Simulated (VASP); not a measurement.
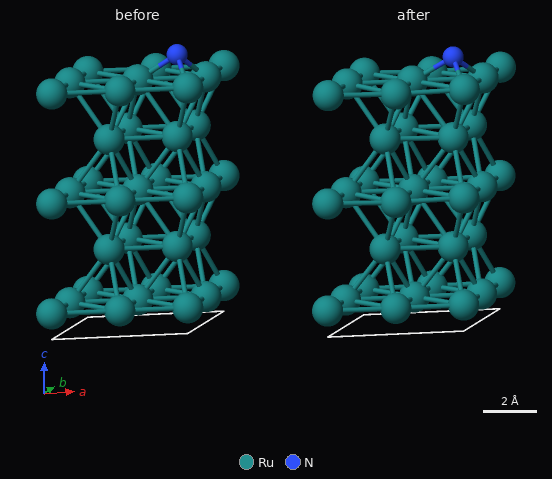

The structure of a slab of composition Ru$_{20}$N before (left) and after (right) a relaxation, at one scale.

A ball-and-stick model of the cell of the calculation, outlined in the plane, without the vacuum, seen slightly off an axis.

The run lets the atoms move in a fixed cell.

All numbers below come from Kohn-Sham DFT of a periodic cell, PBEsol, VASP PAW PBE potentials, recommended (VASP).

Input file:
```
SYSTEM = Ru20N
PREC     = Accurate       ! precision mode
ENCUT    = 520            ! plane-wave cutoff, eV
EDIFF    = 1E-7           ! SCF threshold, eV
ISMEAR   = 1              ! smearing method
SIGMA    = 0.15           ! smearing width, eV
LREAL    = .FALSE.        ! projectors in reciprocal space
LASPH    = .TRUE.         ! aspherical terms in the spheres
NELM     = 60             ! most SCF steps
ALGO     = Normal         ! electronic algorithm
ISIF     = 2              ! what is computed and relaxed
LWAVE    = .FALSE.        ! write WAVECAR
LCHARG   = .FALSE.        ! write CHGCAR
LDIPOL   = .TRUE.       
IDIPOL   = 3            
DIPOL    = 0.5 0.5 0.511
GGA      = PS             ! functional
IBRION   = 2              ! ionic algorithm
NSW      = 60             ! ionic steps
EDIFFG   = -0.02          ! ionic threshold
```

Command:
```bash
cat potpaw_PBE.64/Ru_pv/POTCAR potpaw_PBE.64/N/POTCAR > POTCAR
mpirun -np 8 vasp_std > vasp.out
```

### What changed between the two?

Over 11 geometry steps the energy falls by 0.574 eV per cell of the calculation. Largest force component: 1.5 eV/Å at the start, 0.019 eV/Å at the end. The largest move relative to the layer's centre is that of a Ru atom, 0.12 Å along the normal (−c). By element the largest moves are Ru 0.12 Å, N 0.09 Å. The cell stays as it was. Near-neighbour distances that change, for instance: Ru–Ru 2.706 → 2.583 Å, Ru–Ru 2.706 → 2.829 Å, Ru–Ru 2.650 → 2.544 Å, Ru–Ru 2.650 → 2.574 Å. Bond angles that change, for instance: Ru–N–Ru 91.9° → 94.9°.

The PBEsol relaxation behind this (21 atoms in its input) needed 29 min (wall time) on 8 MPI ranks of AMD EPYC 9R45 (Zen 5). The host was shared with other jobs.
